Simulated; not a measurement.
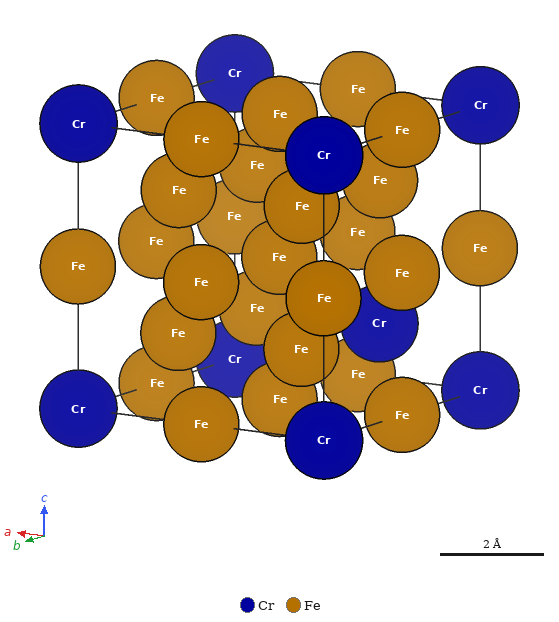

The input geometry (spheres-only view of the cell of the calculation, seen at an oblique angle).

Geometry relaxation of CrFe$_{7}$ (part 1 of 3)

- system: CrFe$_{7}$ (16 atoms in the cell)
- method: DFT PBE, scalar-relativistic, plane waves, PAW, spin-polarised

The structure was built on a prototype by a generator; it need not be a known phase. Figures and captions count atoms from 1; the log counts them from 0 in places.

**Input file**
```yaml
crystal:
  lattice:
    - [5.6782352441, -0.0010104875, -0.0010104875]
    - [-0.0010104875, 5.6782352441, -0.0010104875]
    - [-0.0010104875, -0.0010104875, 5.6782352441]
  atoms:
    - { symbol: Cr, position: [-0.0006331721, -0.0006331721, -0.0006331721], spin: -0.99 }
    - { symbol: Fe, position: [0.4979784671, 0.0008007135, 0.0008007135], spin: 2.38 }
    - { symbol: Fe, position: [0.0008007135, 0.4979784671, 0.0008007135], spin: 2.38 }
    - { symbol: Fe, position: [0.0008007135, 0.0008007135, 0.4979784671], spin: 2.38 }
    - { symbol: Cr, position: [0.2506331721, 0.2506331721, 0.2506331721], spin: -0.99 }
    - { symbol: Fe, position: [0.4991490314, 0.4991490314, 0.0011229327], spin: 2.51 }
    - { symbol: Fe, position: [0.4991490314, 0.0011229327, 0.4991490314], spin: 2.51 }
    - { symbol: Fe, position: [0.7520215329, 0.2491992865, 0.2491992865], spin: 2.38 }
    - { symbol: Fe, position: [0.0011229327, 0.4991490314, 0.4991490314], spin: 2.51 }
    - { symbol: Fe, position: [0.2491992865, 0.7520215329, 0.2491992865], spin: 2.38 }
    - { symbol: Fe, position: [0.2491992865, 0.2491992865, 0.7520215329], spin: 2.38 }
    - { symbol: Fe, position: [0.4998999723, 0.4998999723, 0.4998999723], spin: 2.67 }
    - { symbol: Fe, position: [0.7508509686, 0.7508509686, 0.2488770673], spin: 2.51 }
    - { symbol: Fe, position: [0.7508509686, 0.2488770673, 0.7508509686], spin: 2.51 }
    - { symbol: Fe, position: [0.2488770673, 0.7508509686, 0.7508509686], spin: 2.51 }
    - { symbol: Fe, position: [0.7501000277, 0.7501000277, 0.7501000277], spin: 2.67 }
basis:
  ecutwfc: 420
kpoints:
  mp_grid: { grid: [6, 6, 6] }
hamiltonian:
  xc: pbe
scf:
  occupations: { method: gaussian, width: 0.1 }
output:
  forces: true
  stress: true
  eigenvalues: true
  populations: true
  write_density: true
  write_potential: true
  elf: true
  volumetric_format: npy
magnetization:
  spin_polarized: true
relax:
  adjacent_minimum: "off"
  f_tol: 0.005
  max_steps: 80
  cell: { stress_tol: 0.05 }
```

Launched with:
```bash
dft run input.yaml --threads 4 --pin off --max-ram 10240MiB --backend cpu --events-out ev --progress --plain --runs-dir out
```

**Output**
```
Engine: dft, x86_64-unknown-linux-gnu
Pseudopotentials: kind: paw
Pseudopotential: Cr, paw, valence charge 14, recommended cutoff 420 eV (normal), Cr.paw
Pseudopotential: Fe, paw, valence charge 16, recommended cutoff 420 eV (normal), Fe.paw
Functional definition: PBE
  parameter kappa = 0.804
  parameter beta = 0.06672455060314922
  exchange = pbe_x(kappa = kappa, mu = beta*pi^2/3)
  correlation = pbe_c(beta = beta)
Crystal: 16 atoms, lattice volume = 183.080 Å³
Basis set: ecut = 420 eV, 3671 PW (Γ), exchange–correlation on 80×80×80 points (8 copies of the dense FFT grid, shifted against one another)
Bands: 174, of which v1, the nominal top of the filled ones, is band 126 counted from 1 (125 counted from 0)
Symmetry: 12 space group operations
Space group: R-3m (ITA 166), of the structure as read, at distance tolerance 5.7e-5 Å
Magnetic group: BNS 166.97 (UNI 1327), of the structure as read, at distance tolerance 5.7e-5 Å
k-points: 32 of 216
Non-local potential: Cr, projectors of the file, l = 0: 3, l = 1: 2, l = 2: 3, l = 3: 1
Non-local potential: Fe, projectors of the file, l = 0: 3, l = 1: 2, l = 2: 3, l = 3: 1
PAW form: soft (Blöchl's): semilocal exchange-correlation on the pseudo side does not see the compensation charge
PAW one-centre angular grid: Cr, 590 points (default); XC on 64 Gauss nodes
PAW one-centre angular grid: Fe, 590 points (default); XC on 64 Gauss nodes
Initial density: superposition of atomic densities (chi_scale 0.1, normalization cell)
Starting moments: Σ|m| = 36.66 μB on 16 of 16 sites
Initial wavefunctions: pseudopotential atomic-orbital guess
Functional: x = pbe(κ = 0.804, μ = 0.2195149727645171), c = pbe(β = 0.06672455060314922)
SCF iter   1: F=—  HF=-69485.281721 eV  |F-HF|=—  |Δ(HF+E_count)|=         —  Δρ=9.10e-2 (↑6.71e-2 ↓9.10e-2)  dr2=3.75e1  dr2_m=8.97e-1  M=29.711 μB ∫|m|=33.538 μB  β_m=0.30  ethr=3.10e-3  ⟨swp⟩=4.2  Hψ=31827  notcnv=0  defer=248
Mixer restart at iter 1: flushing history
preconditioner: auto → Kerker (q_TF=auto, 2.878 Å⁻¹)  [metal: Δε(μ)=0.014 eV  Ē_g=7.062 eV  σ=0.100 eV  W_gap=0.08  n_scr=80 (ndim 8)  ℏωp=30.6 eV  f_vac=0.000  D(μ)=9.49/eV (n_scr^D=80)]
spin=Collinear: Kerker preconditioning applied to the charge; magnetization (m = ρ↑ − ρ↓) channel mixes plain (no charge-response kernel on spin).
SCF iter   2: F=—  HF=-69477.243631 eV  |F-HF|=—  |Δ(HF+E_count)|=    8.04e0  Δρ=4.92e-2 (↑3.27e-2 ↓4.92e-2)  dr2=1.22e1  dr2_m=6.45e-1  M=29.782 μB ∫|m|=34.108 μB  β_m=0.44  ethr=3.10e-3  ⟨swp⟩=2.8  Hψ=18966  notcnv=0  defer=1627
SCF iter   3: F=—  HF=-69479.954700 eV  |F-HF|=—  |Δ(HF+E_count)|=    2.71e0  Δρ=1.55e-2 (↑1.34e-2 ↓1.55e-2)  dr2=9.98e-1  dr2_m=1.59e-1  M=29.378 μB ∫|m|=34.413 μB  β_m=0.55  ethr=3.10e-3  ⟨swp⟩=3.3  Hψ=20772  notcnv=0  defer=1625
SCF iter   4: F=—  HF=-69481.589359 eV  |F-HF|=—  |Δ(HF+E_count)|=    1.63e0  Δρ=1.15e-2 (↑1.15e-2 ↓6.44e-3)  dr2=6.76e-1  dr2_m=3.26e-2  M=29.126 μB ∫|m|=34.536 μB  β_m=0.57  ethr=3.96e-4  ⟨swp⟩=3.0  Hψ=18979  notcnv=0  defer=1602
SCF iter   5: F=—  HF=-69482.009315 eV  |F-HF|=—  |Δ(HF+E_count)|=   4.20e-1  Δρ=4.29e-3 (↑4.25e-3 ↓4.29e-3)  dr2=8.95e-2  dr2_m=2.65e-3  M=28.992 μB ∫|m|=34.559 μB  β_m=0.75  ethr=2.68e-4  ⟨swp⟩=2.4  Hψ=16596  notcnv=0  defer=1599
SCF iter   6: F=—  HF=-69482.090100 eV  |F-HF|=—  |Δ(HF+E_count)|=         —  Δρ=3.68e-3 (↑1.25e-3 ↓3.68e-3)  dr2=4.16e-2  dr2_m=4.29e-3  M=28.911 μB ∫|m|=34.650 μB  β_m=0.75  ethr=3.55e-5  ⟨swp⟩=2.0  Hψ=17516  notcnv=0  defer=1599
Mixer restart at iter 6: flushing history
SCF iter   7: F=—  HF=-69482.095723 eV  |F-HF|=—  |Δ(HF+E_count)|=   5.62e-3  Δρ=1.20e-3 (↑1.20e-3 ↓8.99e-4)  dr2=3.69e-3  dr2_m=2.75e-4  M=28.909 μB ∫|m|=34.667 μB  β_m=0.69  ethr=1.65e-5  ⟨swp⟩=2.0  Hψ=20066  notcnv=0  defer=1599
SCF iter   8: F=—  HF=-69482.094382 eV  |F-HF|=—  |Δ(HF+E_count)|=   1.34e-3  Δρ=8.33e-4 (↑5.32e-4 ↓8.33e-4)  dr2=2.97e-3  dr2_m=3.42e-4  M=28.892 μB ∫|m|=34.679 μB  β_m=0.72  ethr=1.46e-6  ⟨swp⟩=2.0  Hψ=20128  notcnv=0  defer=1599
SCF iter   9: F=—  HF=-69482.094128 eV  |F-HF|=—  |Δ(HF+E_count)|=   2.54e-4  Δρ=4.40e-4 (↑4.40e-4 ↓3.80e-4)  dr2=3.01e-4  dr2_m=1.96e-4  M=28.889 μB ∫|m|=34.705 μB  β_m=0.66  ethr=1.18e-6  ⟨swp⟩=2.0  Hψ=15361  notcnv=0  defer=1599
SCF iter  10: F=—  HF=-69482.094136 eV  |F-HF|=—  |Δ(HF+E_count)|=   7.51e-6  Δρ=3.54e-4 (↑3.54e-4 ↓9.55e-5)  dr2=4.32e-4  dr2_m=3.77e-5  M=28.882 μB ∫|m|=34.709 μB  β_m=0.83  ethr=1.19e-7  ⟨swp⟩=2.0  Hψ=18395  notcnv=0  defer=1599
SCF iter  11: F=—  HF=-69482.094166 eV  |F-HF|=—  |Δ(HF+E_count)|=   2.98e-5  Δρ=1.77e-4 (↑1.77e-4 ↓1.32e-4)  dr2=1.12e-4  dr2_m=6.95e-6  M=28.880 μB ∫|m|=34.714 μB  β_m=0.77  ethr=1.19e-7  ⟨swp⟩=2.0  Hψ=18393  notcnv=0  defer=1599
SCF iter  12: F=—  HF=-69482.094162 eV  |F-HF|=—  |Δ(HF+E_count)|=   3.50e-6  Δρ=1.07e-4 (↑1.07e-4 ↓4.24e-5)  dr2=1.78e-5  dr2_m=5.56e-6  M=28.881 μB ∫|m|=34.717 μB  β_m=0.60  ethr=4.45e-8  ⟨swp⟩=2.0  Hψ=17026  notcnv=0  defer=1599
SCF iter  13: F=—  HF=-69482.094135 eV  |F-HF|=—  |Δ(HF+E_count)|=   2.69e-5  Δρ=2.16e-5 (↑2.16e-5 ↓1.45e-5)  dr2=5.01e-7  dr2_m=4.41e-7  M=28.880 μB ∫|m|=34.715 μB  β_m=0.80  ethr=7.08e-9  ⟨swp⟩=2.0  Hψ=14629  notcnv=0  defer=1599
SCF iter  14: F=—  HF=-69482.094135 eV  |F-HF|=—  |Δ(HF+E_count)|=   2.23e-8  Δρ=5.18e-6 (↑5.18e-6 ↓4.41e-6)  dr2=1.36e-7  dr2_m=1.42e-8  M=28.880 μB ∫|m|=34.716 μB  β_m=0.90  ethr=1.99e-10  ⟨swp⟩=2.0  Hψ=15086  notcnv=0  defer=1599
SCF iter  15: F=—  HF=-69482.094135 eV  |F-HF|=—  |Δ(HF+E_count)|=   2.49e-8  Δρ=3.37e-6 (↑3.37e-6 ↓1.47e-6)  dr2=2.99e-8  dr2_m=2.19e-9  M=28.880 μB ∫|m|=34.716 μB  β_m=0.73  ethr=5.40e-11  ⟨swp⟩=2.0  Hψ=14745  notcnv=0  defer=1599
SCF iter  16: F=-69482.094135 eV  HF=-69482.094135 eV  |F-HF|=7.68e-8  |Δ(HF+E_count)|=  2.91e-10  Δρ=3.19e-6 (↑2.68e-6 ↓3.19e-6)  dr2=8.04e-8  dr2_m=4.45e-10  M=28.880 μB ∫|m|=34.716 μB  ethr=1.19e-11  ⟨swp⟩=10.8  Hψ=68150  notcnv=0
SCF 1 converged in 16 iterations: F = -69482.094135 eV  dr2 = 8.04e-8
  greatest PAW one-centre occupation: 1.002 electrons in one spin orbital (limit 2), on the Fe atom at site 15 (counted from 0), in its partial waves of l = 1
relax step   1: F+E_penalty+E_count = -69482.09413519 eV  Δ(F+E_penalty+E_count) = +0.000e0 eV  max|allowed force component| = 6.384e-3 eV/Å  Δτ_max = 0.0000 Å  P = +0.143 GPa  Ω = 183.080 Å³  (16 SCF iters, dr2 threshold 1.00e-7 eV, accepted)
Crystal: 16 atoms, lattice volume = 183.163 Å³
Basis set: ecut = 420 eV, 3683 PW (Γ), exchange–correlation on 80×80×80 points (8 copies of the dense FFT grid, shifted against one another)
Initial density: handed on by an earlier stage of this run
Starting moments: Σ|m| = 36.66 μB on 16 of 16 sites; this step starts from the density that it was given
Initial wavefunctions: those handed on with the density
iter 1 solved again at ethr=1.65e-8 eV; its pass at ethr=3.10e-3 eV (dr2=4.15e-5 eV) is discarded
SCF iter   1: F=—  HF=-69482.094187 eV  |F-HF|=—  |Δ(HF+E_count)|=         —  Δρ=1.90e-4 (↑1.90e-4 ↓1.36e-4)  dr2=4.58e-5  dr2_m=3.19e-5  M=28.888 μB ∫|m|=34.734 μB  β_m=0.65  ethr=1.65e-8  ⟨swp⟩=2.0  Hψ=39978  notcnv=0
preconditioner: auto → Kerker (q_TF=auto, 1.961 Å⁻¹)  [metal: Δε(μ)=0.005 eV  Ē_g=6.900 eV  σ=0.100 eV  W_gap=0.03  n_scr=26 (ndim 8)  ℏωp=30.6 eV  f_vac=0.000  D(μ)=11.69/eV (n_scr^D=122)]
spin=Collinear: Kerker preconditioning applied to the charge; magnetization (m = ρ↑ − ρ↓) channel mixes plain (no charge-response kernel on spin).
SCF iter   2: F=—  HF=-69482.094170 eV  |F-HF|=—  |Δ(HF+E_count)|=   1.73e-5  Δρ=6.49e-5 (↑6.49e-5 ↓5.79e-5)  dr2=1.32e-5  dr2_m=5.33e-7  M=28.885 μB ∫|m|=34.729 μB  β_m=0.42  ethr=1.65e-8  ⟨swp⟩=2.0  Hψ=17340  notcnv=0
SCF iter   3: F=—  HF=-69482.094170 eV  |F-HF|=—  |Δ(HF+E_count)|=   1.01e-7  Δρ=3.88e-5 (↑3.37e-5 ↓3.88e-5)  dr2=8.77e-7  dr2_m=1.99e-6  M=28.886 μB ∫|m|=34.732 μB  β_m=0.60  ethr=5.24e-9  ⟨swp⟩=2.5  Hψ=19726  notcnv=0
SCF iter   4: F=—  HF=-69482.094174 eV  |F-HF|=—  |Δ(HF+E_count)|=   4.16e-6  Δρ=1.46e-5 (↑9.16e-6 ↓1.46e-5)  dr2=3.41e-7  dr2_m=1.48e-7  M=28.886 μB ∫|m|=34.733 μB  β_m=0.80  ethr=3.48e-10  ⟨swp⟩=2.0  Hψ=15604  notcnv=0
SCF iter   5: F=—  HF=-69482.094175 eV  |F-HF|=—  |Δ(HF+E_count)|=   1.54e-6  Δρ=7.31e-6 (↑7.31e-6 ↓5.38e-6)  dr2=2.36e-7  dr2_m=1.41e-8  M=28.886 μB ∫|m|=34.734 μB  β_m=0.75  ethr=1.35e-10  ⟨swp⟩=2.1  Hψ=18827  notcnv=0
SCF iter   6: F=—  HF=-69482.094176 eV  |F-HF|=—  |Δ(HF+E_count)|=   1.43e-7  Δρ=3.77e-6 (↑3.77e-6 ↓2.63e-6)  dr2=1.92e-8  dr2_m=1.27e-8  M=28.886 μB ∫|m|=34.734 μB  β_m=0.87  ethr=9.37e-11  ⟨swp⟩=2.0  Hψ=18382  notcnv=0
SCF iter   7: F=—  HF=-69482.094176 eV  |F-HF|=—  |Δ(HF+E_count)|=  8.73e-10  Δρ=1.55e-6 (↑1.55e-6 ↓1.04e-6)  dr2=5.67e-9  dr2_m=8.54e-10  M=28.886 μB ∫|m|=34.734 μB  β_m=0.81  ethr=7.60e-12  ⟨swp⟩=2.0  Hψ=18336  notcnv=0
SCF iter   8: F=—  HF=-69482.094176 eV  |F-HF|=—  |Δ(HF+E_count)|=   1.24e-9  Δρ=7.69e-7 (↑7.69e-7 ↓4.98e-7)  dr2=2.34e-9  dr2_m=1.26e-10  M=28.886 μB ∫|m|=34.734 μB  β_m=0.70  ethr=2.25e-12  ⟨swp⟩=2.0  Hψ=18855  notcnv=0
SCF iter   9: F=—  HF=-69482.094176 eV  |F-HF|=—  |Δ(HF+E_count)|=  8.73e-10  Δρ=3.42e-7 (↑2.41e-7 ↓3.42e-7)  dr2=8.60e-10  dr2_m=1.66e-11  M=28.886 μB ∫|m|=34.734 μB  β_m=0.85  ethr=1.00e-12  ⟨swp⟩=2.0  Hψ=15425  notcnv=0
SCF iter  10: F=-69482.094176 eV  HF=-69482.094176 eV  |F-HF|=1.34e-8  |Δ(HF+E_count)|=   1.64e-9  Δρ=1.07e-6 (↑1.07e-6 ↓1.04e-6)  dr2=1.39e-8  dr2_m=1.77e-11  M=28.886 μB ∫|m|=34.734 μB  ethr=1.00e-12  ⟨swp⟩=4.1  Hψ=50064  notcnv=0
SCF 2 converged in 10 iterations: F = -69482.094176 eV  dr2 = 1.39e-8
relax step   2: F+E_penalty+E_count = -69482.09417561 eV  Δ(F+E_penalty+E_count) = -4.042e-5 eV  max|allowed force component| = 3.656e-3 eV/Å  Δτ_max = 0.0004 Å  P = +0.058 GPa  Ω = 183.163 Å³  energy of the carried Pulay correction = -5.063e-5 eV  (10 SCF iters, dr2 threshold 7.54e-8 eV, accepted)
Crystal: 16 atoms, lattice volume = 183.222 Å³
iter 1 solved again at ethr=1.05e-8 eV; its pass at ethr=3.10e-3 eV (dr2=2.65e-5 eV) is discarded
SCF iter   1: F=—  HF=-69482.094145 eV  |F-HF|=—  |Δ(HF+E_count)|=         —  Δρ=1.35e-4 (↑1.35e-4 ↓1.16e-4)  dr2=2.84e-5  dr2_m=1.78e-5  M=28.892 μB ∫|m|=34.747 μB  β_m=0.65  ethr=1.05e-8  ⟨swp⟩=2.0  Hψ=39978  notcnv=0
preconditioner: auto → Kerker (q_TF=auto, 1.961 Å⁻¹)  [metal: Δε(μ)=0.004 eV  Ē_g=6.897 eV  σ=0.100 eV  W_gap=0.02  n_scr=26 (ndim 8)  ℏωp=30.5 eV  f_vac=0.000  D(μ)=11.69/eV (n_scr^D=122)]
spin=Collinear: Kerker preconditioning applied to the charge; magnetization (m = ρ↑ − ρ↓) channel mixes plain (no charge-response kernel on spin).
SCF iter   2: F=—  HF=-69482.094164 eV  |F-HF|=—  |Δ(HF+E_count)|=   1.94e-5  Δρ=4.72e-5 (↑4.72e-5 ↓4.63e-5)  dr2=7.26e-6  dr2_m=6.45e-7  M=28.890 μB ∫|m|=34.744 μB  β_m=0.44  ethr=1.05e-8  ⟨swp⟩=2.0  Hψ=16246  notcnv=0
SCF iter   3: F=—  HF=-69482.094165 eV  |F-HF|=—  |Δ(HF+E_count)|=   3.44e-7  Δρ=3.04e-5 (↑2.53e-5 ↓3.04e-5)  dr2=8.33e-7  dr2_m=1.11e-6  M=28.891 μB ∫|m|=34.746 μB  β_m=0.58  ethr=2.88e-9  ⟨swp⟩=2.4  Hψ=18281  notcnv=0
SCF iter   4: F=—  HF=-69482.094167 eV  |F-HF|=—  |Δ(HF+E_count)|=   1.88e-6  Δρ=1.31e-5 (↑7.84e-6 ↓1.31e-5)  dr2=1.93e-7  dr2_m=1.38e-7  M=28.891 μB ∫|m|=34.746 μB  β_m=0.77  ethr=3.30e-10  ⟨swp⟩=2.0  Hψ=15485  notcnv=0
SCF iter   5: F=—  HF=-69482.094168 eV  |F-HF|=—  |Δ(HF+E_count)|=   8.50e-7  Δρ=5.29e-6 (↑5.29e-6 ↓3.99e-6)  dr2=1.19e-7  dr2_m=9.30e-9  M=28.891 μB ∫|m|=34.747 μB  β_m=0.73  ethr=7.67e-11  ⟨swp⟩=2.0  Hψ=18342  notcnv=0
SCF iter   6: F=—  HF=-69482.094168 eV  |F-HF|=—  |Δ(HF+E_count)|=   1.15e-7  Δρ=2.54e-6 (↑2.54e-6 ↓1.65e-6)  dr2=9.76e-9  dr2_m=5.61e-9  M=28.891 μB ∫|m|=34.747 μB  β_m=0.87  ethr=4.72e-11  ⟨swp⟩=2.0  Hψ=18383  notcnv=0
SCF iter   7: F=—  HF=-69482.094168 eV  |F-HF|=—  |Δ(HF+E_count)|=   3.26e-9  Δρ=8.59e-7 (↑8.59e-7 ↓6.67e-7)  dr2=1.53e-9  dr2_m=3.61e-10  M=28.891 μB ∫|m|=34.747 μB  β_m=0.86  ethr=3.87e-12  ⟨swp⟩=2.0  Hψ=18338  notcnv=0
SCF iter   8: F=—  HF=-69482.094168 eV  |F-HF|=—  |Δ(HF+E_count)|=  3.93e-10  Δρ=6.07e-7 (↑6.07e-7 ↓3.91e-7)  dr2=1.06e-9  dr2_m=1.43e-10  M=28.891 μB ∫|m|=34.747 μB  β_m=0.69  ethr=1.00e-12  ⟨swp⟩=2.0  Hψ=18840  notcnv=0
SCF iter   9: F=—  HF=-69482.094168 eV  |F-HF|=—  |Δ(HF+E_count)|=  2.91e-11  Δρ=2.64e-7 (↑1.23e-7 ↓2.64e-7)  dr2=3.47e-10  dr2_m=1.70e-11  M=28.891 μB ∫|m|=34.747 μB  β_m=0.85  ethr=1.00e-12  ⟨swp⟩=2.1  Hψ=14243  notcnv=0
SCF iter  10: F=—  HF=-69482.094168 eV  |F-HF|=—  |Δ(HF+E_count)|=  3.93e-10  Δρ=1.50e-7 (↑9.64e-8 ↓1.50e-7)  dr2=1.68e-10  dr2_m=4.51e-12  M=28.891 μB ∫|m|=34.747 μB  β_m=0.92  ethr=1.00e-12  ⟨swp⟩=1.2  Hψ=11157  notcnv=0
SCF iter  11: F=-69482.094168 eV  HF=-69482.094168 eV  |F-HF|=4.25e-9  |Δ(HF+E_count)|=  2.91e-10  Δρ=6.25e-7 (↑6.25e-7 ↓5.85e-7)  dr2=4.42e-9  dr2_m=5.61e-12  M=28.891 μB ∫|m|=34.747 μB  ethr=1.00e-12  ⟨swp⟩=4.2  Hψ=46331  notcnv=0
SCF 3 converged in 11 iterations: F = -69482.094168 eV  dr2 = 4.42e-9
relax step   3: F+E_penalty+E_count = -69482.09416768 eV  Δ(F+E_penalty+E_count) = +7.924e-6 eV  max|allowed force component| = 3.744e-4 eV/Å  Δτ_max = 0.0005 Å  P = -0.002 GPa  Ω = 183.222 Å³  energy of the carried Pulay correction = -8.614e-5 eV  (11 SCF iters, dr2 threshold 1.38e-8 eV, accepted)
Initial wavefunctions: pseudopotential atomic-orbital guess (no wavefunctions were taken with the density)
iter 1 solved again at ethr=8.16e-9 eV; its pass at ethr=3.10e-3 eV (dr2=2.06e-5 eV) is discarded
```

Run time: the PBE cell relaxation behind this (16 atoms in its input) needed 8.1 min of wall time on 4 threads of Intel Xeon at 2.5 GHz (Skylake/Cascade Lake), with a peak memory of 2.1 GiB. The host was shared, and the program was a development build.
